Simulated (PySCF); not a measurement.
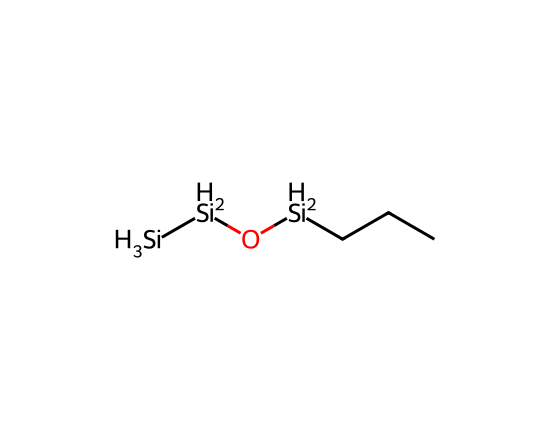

Computed geometry: PBE0-D3(BJ)/def2-SVP optimisation. No frequency run is at hand to confirm it as a minimum. Program: PySCF 2.14.0.

At this fixed geometry, give dipole (D) at these levels: B3LYP/def2-SVPD; B3LYP/def2-SVPD in dichloromethane (IEF-PCM); BHandHLYP/aug-pcX-1 (pcseg-1 on H) (def2-SVPD on Si); KT3/pcSseg-1; PBE0/pcSseg-1; PBE0/pcSseg-1 in dichloromethane (IEF-PCM); PBE0/pcSseg-1 in methanol (IEF-PCM).

| level | dipole (D) |
| --- | --- |
| B3LYP/def2-SVPD | 1.19 |
| B3LYP/def2-SVPD in dichloromethane (IEF-PCM) | 1.53 |
| BHandHLYP/aug-pcX-1 (pcseg-1 on H) (def2-SVPD on Si) | 1.16 |
| KT3/pcSseg-1 | 1.15 |
| PBE0/pcSseg-1 | 1.20 |
| PBE0/pcSseg-1 in dichloromethane (IEF-PCM) | 1.50 |
| PBE0/pcSseg-1 in methanol (IEF-PCM) | 1.55 |

Timing: 7 timed runs behind this (inputs of 21 atoms) took 34 s to 6.6 min of wall time each (median 48 s), on one thread of Arm Neoverse V1. The hosts were shared, so the times are rough.
